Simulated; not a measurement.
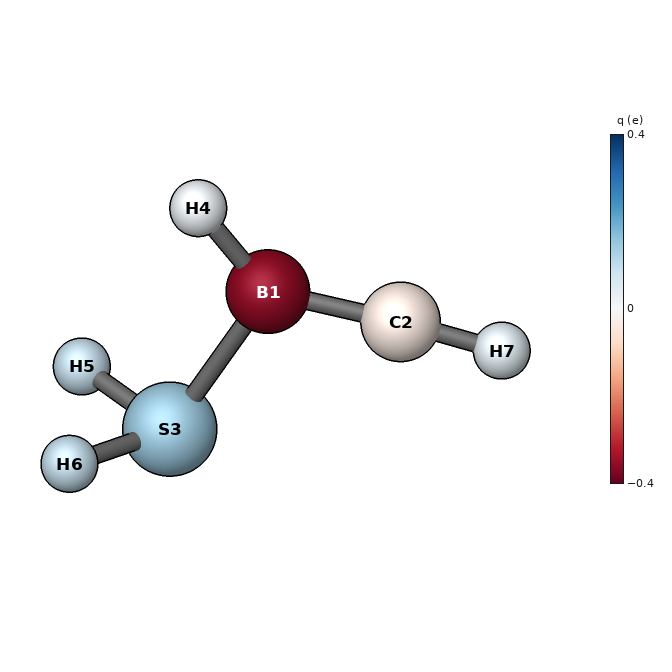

Atoms are coloured by their Mulliken charges. State: neutral, doublet. The geometry was computed by an optimisation with PBE-D4/def2-SVP. No frequency run is at hand to confirm it as a minimum. Properties computed with UKS PBE-D4/def2-SVP.

List the Mulliken charges.

```
atom  value (e)
  B1      −0.36
  C2      −0.04
  S3       0.14
  H4       0.02
  H5       0.09
  H6       0.09
  H7       0.04
```

Mulliken values depend strongly on the basis set and can even reverse the polarity of a bond.

Run time: the run behind this (7 atoms in its input) took 47 s of wall time on 2 threads of Arm Neoverse V2. The host was shared with other jobs. The program was a development build.
